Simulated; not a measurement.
**Geometry relaxation of InNHF₂**

The run: geometry relaxation of InNHF₂, multiplicity 2. Method and program: r2SCAN/def2-SVP, UKS, core potentials def2-SVP.

Figures and captions count atoms from 1; the log counts them from 0 in places.

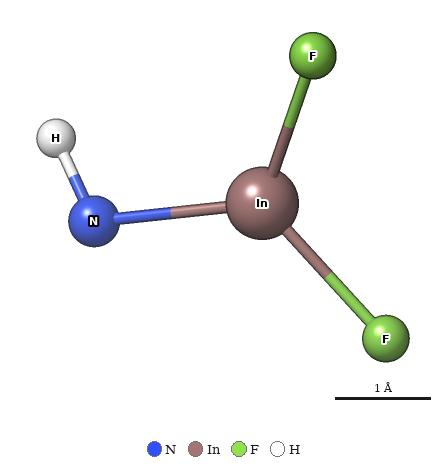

*The input geometry (ball-and-stick view, seen at a tilt). Sticks mark near contacts.*

Bond lengths as drawn: F–In 1.94 Å, H–N 1.01 Å and In–N 2.00 Å.

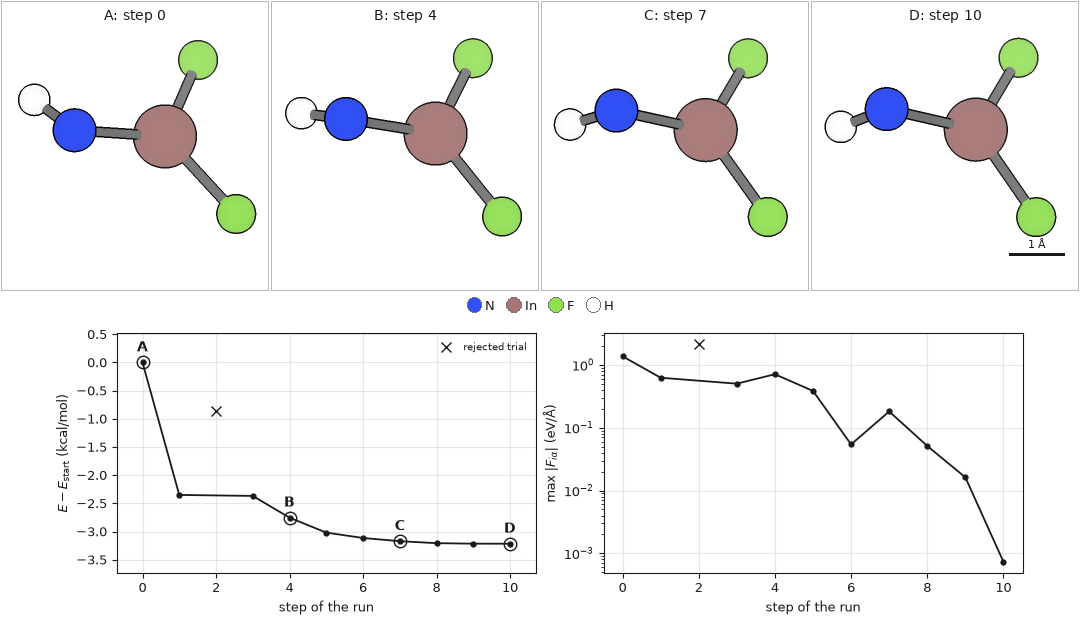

*Frames of the relaxation (ball-and-stick view, seen at a tilt) above the curves, on which the letters mark them (the first geometry is step 0 here and step 1 in the log).*

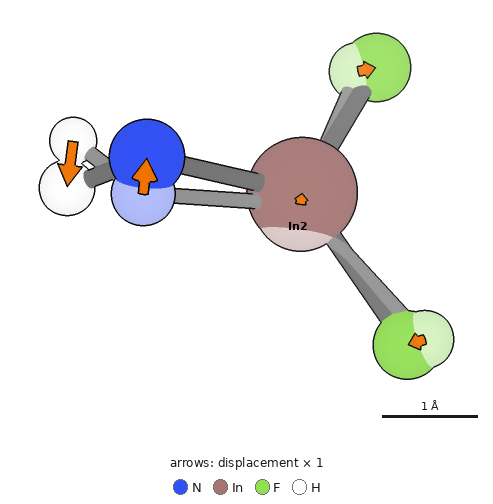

*Start (faint) and end (solid) with the displacements as orange arrows, at true length (ball-and-stick view, seen at a tilt). The two geometries are laid on each other by the best rigid fit.*

The atom that moves furthest after the best rigid fit is H5 (0.50 Å). Largest moves by element: H 0.50 Å, N 0.40 Å, F 0.20 Å, In 0.13 Å. Distances before and after: N1–In2 1.998 → 2.080 Å, N1–H5 1.011 → 1.039 Å, In2–F3 1.935 → 1.952 Å. Among the angles that change: In2–N1–H5 114.2° → 106.6°. The energy falls by 3.22 kcal/mol in 10 geometry steps. Largest force component: 1.4 eV/Å at the start, 0.00073 eV/Å at the end. The line search rejected the trial step at point 2 (counted from 0) and went back. (Atoms are counted from 1 in the order of the input.)

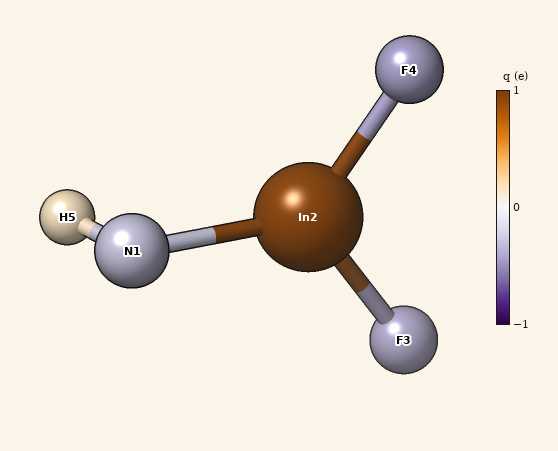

*Mulliken charges, as the colour of each atom (ball-and-stick view, seen at a tilt; atoms are numbered from 1 in the order of the input).*

By element: N −0.27, In +0.96, F −0.42 and H +0.16 e.

The input and output of the run follow.

The input
```yaml
crystal:
  periodic: [false, false, false]
  atoms:
    - {symbol: N, position_ang: [-0.259900, 1.155100, -0.280600]}
    - {symbol: In, position_ang: [0.271400, -0.745700, 0.029100]}
    - {symbol: F, position_ang: [1.862900, -1.284900, 0.989000]}
    - {symbol: F, position_ang: [-0.617400, -2.265700, -0.773500]}
    - {symbol: H, position_ang: [-1.246600, 1.285900, -0.459500]}
basis:
  gaussian:
    orbitals: def2-SVP
magnetization:
  spin_polarized: true
  initial_magnetization: 1
hamiltonian:
  xc: {name: r2SCAN}
relax: {}
```

Run as:
```bash
dft run in.yaml --threads 1 --pin off --max-ram 3480MiB --events-out events.jsonl --progress --plain --runs-dir runs
```

The program's output
```
The last accepted step is kept in runs//last_step.txt (removed where the run ends without a failure and the disk answers)
Functional definition: r2SCAN
  name "r2SCAN"
  parameter k0 = 0.174
  parameter k1 = 0.065
  parameter a1 = 4.9479
  exchange = r2scan_x(k0 = k0, k1 = k1, a1 = a1)
  correlation = r2scan_c
842 factors; their error is unknown
mean field evaluation 1: about -12097.9137 eV, gradient 4.6e1 eV
mean field evaluation 2: about -12064.4429 eV, gradient 1.0e2 eV
mean field evaluation 4: about -12105.7250 eV, gradient 9.7e0 eV
mean field evaluation 8: about -12106.1616 eV, gradient 1.4e-1 eV
mean field evaluation 16: about -12106.1265 eV, gradient 2.1e-3 eV
mean field -12106.12653790 eV, -444.8919444406 hartree, gradient 4.5e-5 eV, S^2 0.756584; 2 other end points of the search recorded, 0 dependent functions left out
the calculation of the forces begins
reference -12106.12656095 eV, -444.8919452877 hartree; 24, 23 occupied and 49, 50 virtual orbitals, 842 factors
relax step   1: F+E_penalty+E_count = -12106.12653790 eV  Δ(F+E_penalty+E_count) = +0.000e0 eV  max|allowed force component| = 1.368e0 eV/Å  Δτ_max = 0.0000 Å  (58 SCF iters, accepted)
these checks for a lower state are left out or cut short: starts, cluster_reference, orbital_swaps, neighbouring_geometries, increment
842 factors; their error is unknown
mean field evaluation 32: about -12106.2601 eV, gradient 4.0e-2 eV
mean field -12106.22849024 eV, -444.8956911198 hartree, gradient 2.3e-5 eV, S^2 0.758119; 0 other end points of the search recorded, 0 dependent functions left out
the calculation of the forces begins
reference -12106.22851305 eV, -444.8956919581 hartree; 24, 23 occupied and 49, 50 virtual orbitals, 842 factors
relax step   2: F+E_penalty+E_count = -12106.22849024 eV  Δ(F+E_penalty+E_count) = -1.020e-1 eV  max|allowed force component| = 6.236e-1 eV/Å  Δτ_max = 0.1272 Å  (43 SCF iters, accepted)
these checks for a lower state are left out or cut short: starts, cluster_reference, orbital_swaps, neighbouring_geometries, increment
842 factors; their error is unknown
mean field -12106.16362432 eV, -444.8933073415 hartree, gradient 2.6e-5 eV, S^2 0.759354; 0 other end points of the search recorded, 0 dependent functions left out
the calculation of the forces begins
reference -12106.16364695 eV, -444.8933081728 hartree; 24, 23 occupied and 49, 50 virtual orbitals, 842 factors
relax step   3: F+E_penalty+E_count = -12106.16362432 eV  Δ(F+E_penalty+E_count) = +6.487e-2 eV  max|allowed force component| = 2.121e0 eV/Å  Δτ_max = 0.1928 Å  (44 SCF iters, rejected (line search))
these checks for a lower state are left out or cut short: starts, cluster_reference, orbital_swaps, neighbouring_geometries, increment
842 factors; their error is unknown
mean field -12106.22924746 eV, -444.8957189472 hartree, gradient 4.4e-5 eV, S^2 0.757976; 0 other end points of the search recorded, 0 dependent functions left out
the calculation of the forces begins
reference -12106.22927014 eV, -444.8957197808 hartree; 24, 23 occupied and 49, 50 virtual orbitals, 842 factors
relax step   4: F+E_penalty+E_count = -12106.22924746 eV  Δ(F+E_penalty+E_count) = -7.572e-4 eV  max|allowed force component| = 5.014e-1 eV/Å  Δτ_max = 0.0964 Å  (41 SCF iters, accepted)
these checks for a lower state are left out or cut short: starts, cluster_reference, orbital_swaps, neighbouring_geometries, increment
842 factors; their error is unknown
mean field -12106.24596860 eV, -444.8963334378 hartree, gradient 1.4e-5 eV, S^2 0.758996; 0 other end points of the search recorded, 0 dependent functions left out
the calculation of the forces begins
reference -12106.24599126 eV, -444.8963342706 hartree; 24, 23 occupied and 49, 50 virtual orbitals, 842 factors
relax step   5: F+E_penalty+E_count = -12106.24596860 eV  Δ(F+E_penalty+E_count) = -1.672e-2 eV  max|allowed force component| = 7.088e-1 eV/Å  Δτ_max = 0.0950 Å  (43 SCF iters, accepted)
these checks for a lower state are left out or cut short: starts, cluster_reference, orbital_swaps, neighbouring_geometries, increment
842 factors; their error is unknown
mean field evaluation 64: about -12106.2575 eV, gradient 1.5e-3 eV
mean field -12106.25747922 eV, -444.8967564452 hartree, gradient 3.0e-5 eV, S^2 0.759019; 0 other end points of the search recorded, 0 dependent functions left out
the calculation of the forces begins
reference -12106.25750191 eV, -444.8967572790 hartree; 24, 23 occupied and 49, 50 virtual orbitals, 842 factors
relax step   6: F+E_penalty+E_count = -12106.25747922 eV  Δ(F+E_penalty+E_count) = -1.151e-2 eV  max|allowed force component| = 3.843e-1 eV/Å  Δτ_max = 0.0697 Å  (40 SCF iters, accepted)
these checks for a lower state are left out or cut short: starts, cluster_reference, orbital_swaps, neighbouring_geometries, increment
842 factors; their error is unknown
mean field -12106.26161170 eV, -444.8969083112 hartree, gradient 2.4e-5 eV, S^2 0.759139; 0 other end points of the search recorded, 0 dependent functions left out
the calculation of the forces begins
reference -12106.26163446 eV, -444.8969091477 hartree; 24, 23 occupied and 49, 50 virtual orbitals, 842 factors
relax step   7: F+E_penalty+E_count = -12106.26161170 eV  Δ(F+E_penalty+E_count) = -4.132e-3 eV  max|allowed force component| = 5.415e-2 eV/Å  Δτ_max = 0.1570 Å  (45 SCF iters, accepted)
these checks for a lower state are left out or cut short: starts, cluster_reference, orbital_swaps, neighbouring_geometries, increment
842 factors; their error is unknown
mean field -12106.26407456 eV, -444.8969988195 hartree, gradient 7.4e-5 eV, S^2 0.759011; 0 other end points of the search recorded, 0 dependent functions left out
the calculation of the forces begins
reference -12106.26409731 eV, -444.8969996557 hartree; 24, 23 occupied and 49, 50 virtual orbitals, 842 factors
relax step   8: F+E_penalty+E_count = -12106.26407456 eV  Δ(F+E_penalty+E_count) = -2.463e-3 eV  max|allowed force component| = 1.812e-1 eV/Å  Δτ_max = 0.0666 Å  (40 SCF iters, accepted)
these checks for a lower state are left out or cut short: starts, cluster_reference, orbital_swaps, neighbouring_geometries, increment
842 factors; their error is unknown
mean field -12106.26560712 eV, -444.8970551400 hartree, gradient 1.6e-5 eV, S^2 0.759043; 0 other end points of the search recorded, 0 dependent functions left out
the calculation of the forces begins
reference -12106.26562991 eV, -444.8970559775 hartree; 24, 23 occupied and 49, 50 virtual orbitals, 842 factors
relax step   9: F+E_penalty+E_count = -12106.26560712 eV  Δ(F+E_penalty+E_count) = -1.533e-3 eV  max|allowed force component| = 5.115e-2 eV/Å  Δτ_max = 0.0342 Å  (41 SCF iters, accepted)
these checks for a lower state are left out or cut short: starts, cluster_reference, orbital_swaps, neighbouring_geometries, increment
842 factors; their error is unknown
mean field evaluation 96: about -12106.2660 eV, gradient 2.3e-5 eV
mean field -12106.26599149 eV, -444.8970692654 hartree, gradient 2.3e-5 eV, S^2 0.759129; 0 other end points of the search recorded, 0 dependent functions left out
the calculation of the forces begins
reference -12106.26601426 eV, -444.8970701022 hartree; 24, 23 occupied and 49, 50 virtual orbitals, 842 factors
relax step  10: F+E_penalty+E_count = -12106.26599149 eV  Δ(F+E_penalty+E_count) = -3.844e-4 eV  max|allowed force component| = 1.619e-2 eV/Å  Δτ_max = 0.0151 Å  (39 SCF iters, accepted)
these checks for a lower state are left out or cut short: starts, cluster_reference, orbital_swaps, neighbouring_geometries, increment
842 factors; their error is unknown
mean field -12106.26602471 eV, -444.8970704862 hartree, gradient 2.6e-5 eV, S^2 0.759117; 0 other end points of the search recorded, 0 dependent functions left out
the calculation of the forces begins
reference -12106.26604749 eV, -444.8970713233 hartree; 24, 23 occupied and 49, 50 virtual orbitals, 842 factors
relax step  11: F+E_penalty+E_count = -12106.26602471 eV  Δ(F+E_penalty+E_count) = -3.322e-5 eV  max|allowed force component| = 7.316e-4 eV/Å  Δτ_max = 0.0048 Å  (35 SCF iters, accepted)
842 factors; their error is unknown
mean field -12106.26602471 eV, -444.8970704862 hartree, gradient 2.6e-5 eV, S^2 0.759117; 1 other end points of the search recorded, 0 dependent functions left out
the calculation of the forces begins
reference -12106.26604749 eV, -444.8970713233 hartree; 24, 23 occupied and 49, 50 virtual orbitals, 842 factors
Total energy: -12106.26604749 eV, -444.8970713233 hartree
Atom 0 at    -0.334541     1.124028    -0.661782 Å, force     0.000269    -0.000462     0.000511 eV/Å
Atom 1 at     0.219184    -0.794034    -0.076737 Å, force     0.000046    -0.000070    -0.000732 eV/Å
Atom 2 at     1.717436    -1.185158     1.112301 Å, force    -0.000251     0.000531     0.000066 eV/Å
Atom 3 at    -0.507798    -2.428387    -0.859036 Å, force    -0.000106    -0.000298     0.000036 eV/Å
Atom 4 at    -1.083881     1.428252    -0.010247 Å, force     0.000042     0.000299     0.000118 eV/Å
Dipole moment:    -0.388131     0.513201     0.114004 e Å
```

Trajectory as extended XYZ (Å, eV, eV/Å), 11 frames, from step=1 to step=11
```
5
Properties=species:S:1:pos:R:3:forces:R:3 step=1 energy=-12106.12654
N    -0.2599    1.1551   -0.2806    0.8001   1.3677  -0.1304
In    0.2714   -0.7457    0.0291    0.1966  -0.7315   0.2742
F     1.8629   -1.2849    0.9890    0.2144  -0.0835   0.1537
F    -0.6174   -2.2657   -0.7735   -0.2061  -0.4806  -0.2400
H    -1.2466    1.2859   -0.4595   -1.0049  -0.0721  -0.0575
5
Properties=species:S:1:pos:R:3:forces:R:3 step=2 energy=-12106.22849
N    -0.2266    1.2066   -0.3921   -0.6236   0.4144  -0.1165
In    0.2695   -0.7567    0.0064   -0.0302  -0.2660   0.0247
F     1.8399   -1.2888    1.0265    0.0191  -0.0026   0.0403
F    -0.5971   -2.3208   -0.7889    0.0150   0.0058  -0.0070
H    -1.2752    1.3045   -0.3474    0.6197  -0.1516   0.0584
5
Properties=species:S:1:pos:R:3:forces:R:3 step=3 energy=-12106.16362 accepted=F
N    -0.2157    1.2065   -0.5661   -2.1213   0.0963   0.8570
In    0.2575   -0.7641   -0.0370    0.0836  -0.0787  -0.0776
F     1.7823   -1.2541    1.0814   -0.0627   0.0190  -0.0062
F    -0.5686   -2.3610   -0.8164    0.0320   0.0981   0.0469
H    -1.2450    1.3174   -0.1574    2.0684  -0.1347  -0.8200
5
Properties=species:S:1:pos:R:3:forces:R:3 step=4 energy=-12106.22925
N    -0.2306    1.2187   -0.4429   -0.4144   0.2161  -0.0727
In    0.3141   -0.7531   -0.0790   -0.1281  -0.1683   0.2686
F     1.8022   -1.2759    1.0742   -0.0394   0.0388  -0.1163
F    -0.6097   -2.3311   -0.7795    0.0805   0.0340  -0.0580
H    -1.2655    1.2860   -0.2683    0.5014  -0.1205  -0.0215
5
Properties=species:S:1:pos:R:3:forces:R:3 step=5 energy=-12106.24597
N    -0.2363    1.2032   -0.5364   -0.7088  -0.0434   0.2531
In    0.2600   -0.7606   -0.0207    0.0305  -0.0738  -0.0954
F     1.7963   -1.2623    1.0721   -0.0355   0.0130   0.0112
F    -0.5766   -2.3451   -0.8160    0.0424   0.0954   0.0500
H    -1.2330    1.3095   -0.1944    0.6714   0.0088  -0.2189
5
Properties=species:S:1:pos:R:3:forces:R:3 step=6 energy=-12106.25748
N    -0.2607    1.1797   -0.5743   -0.3759  -0.0007   0.1696
In    0.2586   -0.7699   -0.0408   -0.0219   0.0102  -0.0331
F     1.7767   -1.2470    1.0866   -0.0036   0.0085   0.0097
F    -0.5608   -2.3636   -0.8245    0.0171   0.0236   0.0057
H    -1.2034    1.3455   -0.1425    0.3843  -0.0416  -0.1519
5
Properties=species:S:1:pos:R:3:forces:R:3 step=7 energy=-12106.26161
N    -0.3501    1.1088   -0.6821    0.0056   0.0259   0.0534
In    0.2572   -0.7757   -0.0443   -0.0324  -0.0177  -0.0541
F     1.7512   -1.2225    1.1265    0.0047   0.0079   0.0042
F    -0.5381   -2.3622   -0.8617    0.0165  -0.0410   0.0172
H    -1.1098    1.3964   -0.0340    0.0056   0.0250  -0.0207
5
Properties=species:S:1:pos:R:3:forces:R:3 step=8 energy=-12106.26407
N    -0.3214    1.1391   -0.6433    0.0425   0.0225  -0.0609
In    0.2291   -0.7813   -0.0742    0.0775  -0.1812   0.0956
F     1.7313   -1.2132    1.1073   -0.1268   0.0618  -0.1051
F    -0.5119   -2.4211   -0.8448    0.0361   0.1041   0.0270
H    -1.1167    1.4212   -0.0405   -0.0292  -0.0071   0.0434
5
Properties=species:S:1:pos:R:3:forces:R:3 step=9 energy=-12106.26561
N    -0.3242    1.1216   -0.6545   -0.0155   0.0511  -0.0187
In    0.2215   -0.7946   -0.0718    0.0135  -0.0172   0.0017
F     1.7240   -1.1801    1.1118    0.0157  -0.0178   0.0158
F    -0.5193   -2.4183   -0.8606   -0.0036  -0.0329  -0.0040
H    -1.0916    1.4161   -0.0204   -0.0101   0.0168   0.0052
5
Properties=species:S:1:pos:R:3:forces:R:3 step=10 energy=-12106.26599
N    -0.3341    1.1264   -0.6605    0.0106  -0.0162  -0.0006
In    0.2213   -0.7927   -0.0765   -0.0094   0.0123  -0.0022
F     1.7185   -1.1896    1.1117    0.0017   0.0042   0.0004
F    -0.5074   -2.4271   -0.8574   -0.0008   0.0015  -0.0023
H    -1.0878    1.4277   -0.0129   -0.0020  -0.0018   0.0048
5
Properties=species:S:1:pos:R:3:forces:R:3 step=11 energy=-12106.26603
N    -0.3345    1.1240   -0.6618    0.0003  -0.0005   0.0005
In    0.2192   -0.7940   -0.0767    0.0000  -0.0001  -0.0007
F     1.7174   -1.1852    1.1123   -0.0003   0.0005   0.0001
F    -0.5078   -2.4284   -0.8590   -0.0001  -0.0003   0.0000
H    -1.0839    1.4283   -0.0102    0.0000   0.0003   0.0001
```

Key numbers

```tsv
quantity	value
outcome	converged
total energy	−444.897071 hartree
basis functions	73
largest force	0.001 eV/Å
⟨S²⟩	0.759
SCF solution under orbital rotations	stable
dipole moment	3.14 D
hardware	1 thread of Arm Neoverse V2, 24 GiB of memory available, shared host
wall time	82 s
peak memory	0.21 GiB
```
